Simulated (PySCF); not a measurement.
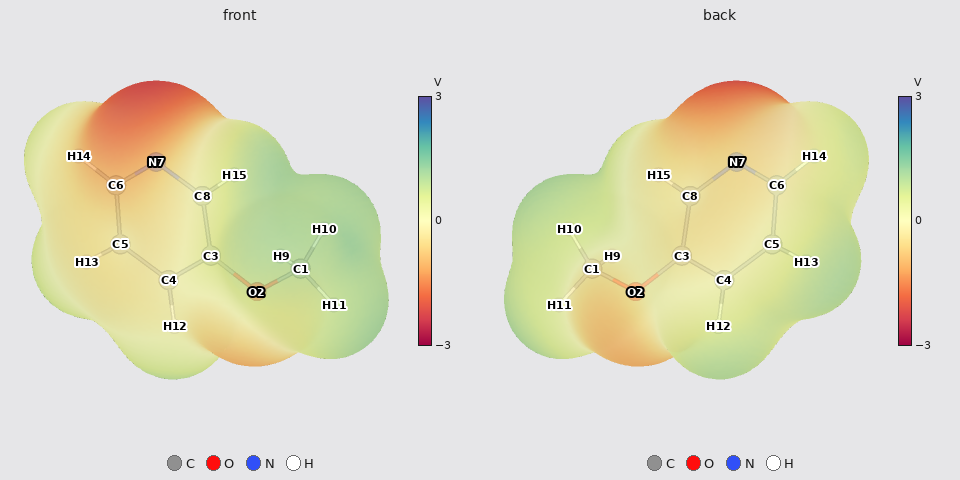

*C6H7NO (SMILES COc1cccnc1). The electrostatic potential painted on the density surface at 0.002 e/bohr³, seen from the front and from behind; the colour scale runs from red (negative) to blue (positive).*

Geometry: PBE0-D3(BJ)/def2-SVP.

These are results of PySCF, WP04/pcSseg-1, SCF density, in a chloroform solvent model, non-relativistic, not measurements.

The calculation's input:

```
{"job": {"xc": "WP04", "basis": "pcSseg-1", "solvent": "chloroform", "kind": "nmr", "pop": true}, "charge": 0, "multiplicity": 1}
C     -2.562102     0.168253     0.111302
O     -1.416865     0.950364    -0.093190
C     -0.209059     0.368280     0.012963
C      0.911404     1.179277    -0.202388
C      2.172954     0.613391    -0.103860
C      2.279693    -0.745374     0.207389
N      1.221396    -1.517605     0.413687
C      0.006258    -0.983044     0.321166
H     -2.595825    -0.251312     1.132177
H     -2.627701    -0.660500    -0.615794
H     -3.424495     0.832278    -0.028142
H      0.761173     2.233979    -0.442582
H      3.069030     1.216763    -0.266532
H      3.263001    -1.221257     0.291584
H     -0.835304    -1.659410     0.499491
```

Command:

```sh
OMP_NUM_THREADS=1 python ens_run.py task.json out
```

Where is the surface potential most negative and most positive?

Answer. The most negative region (about −2.2 V, or −51 kcal/mol for a unit charge) lies over N7, the most positive (about +1.2 V, or +28 kcal/mol for a unit charge) over C1 and H15. N7 is a likely acceptor of a hydrogen bond.

How polar is the molecule by this calculation?

Answer. Its dipole moment is 2.21 D.

The WP04/pcSseg-1 NMR shielding run behind this (15 atoms in its input) took 27 s (wall time) on one thread of Intel Xeon at 2.6 GHz, with a peak memory of 0.99 GiB. The host was shared, so the time is rough.
